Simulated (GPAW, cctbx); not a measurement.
# How the cutoff changes the density of Ti₃AlC

Ti₃AlC, cubic, space group Pm3̄m (No. 221), a = 4.179 Å. Three structure factors of the conventional cell, by PBE in GPAW, with cutoffs from 250 eV to 750 eV on a 6 × 6 × 6 mesh. The cell and the atoms were relaxed with PBE first.

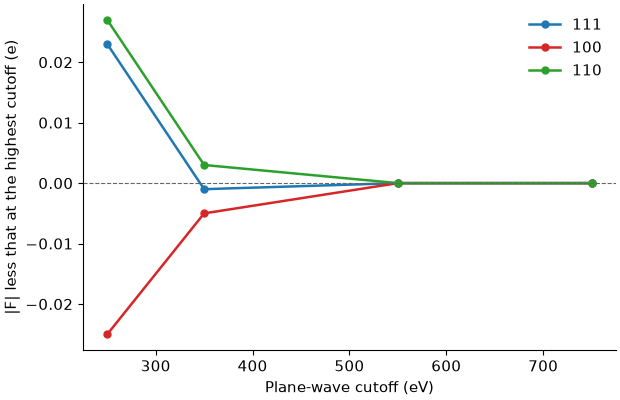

At 250 eV the worst of the three is off by 0.027 e from the last run. From 550 eV on, all three stay within 0.005 e of it. Bonding changes these structure factors by 0.61, 0.38 and 0.38 e, so even the coarsest run gives the change well.

Unless a measurement is named, the values are calculated.

Run times and hardware (Ti3AlC), on shared hosts:

| program | run | level | atoms | k-mesh | cutoff | hardware | runs | wall time |
| --- | --- | --- | --- | --- | --- | --- | --- | --- |
| GPAW | SCF and density | PBE | 5 | 6×6×6 | 550 eV | 4 MPI ranks of Arm Neoverse V2 | 1 | 11 s |
| cctbx | structure factors | – | – | – | – | 1 thread of Arm Neoverse V2 | 3 | 0.23 to 0.25 s each |
| GPAW | SCF and density | PBE | 5 | 6×6×6 | 250 eV | 4 MPI ranks of Arm Neoverse V2 | 1 | 5.4 s |
| GPAW | SCF and density | PBE | 5 | 6×6×6 | 350 eV | 4 MPI ranks of Arm Neoverse V2 | 1 | 7.4 s |
| GPAW | SCF and density | PBE | 5 | 6×6×6 | 750 eV | 4 MPI ranks of Arm Neoverse V2 | 1 | 16 s |

Each time is that of one step. Some steps read the files of earlier runs, which need not all be listed here.
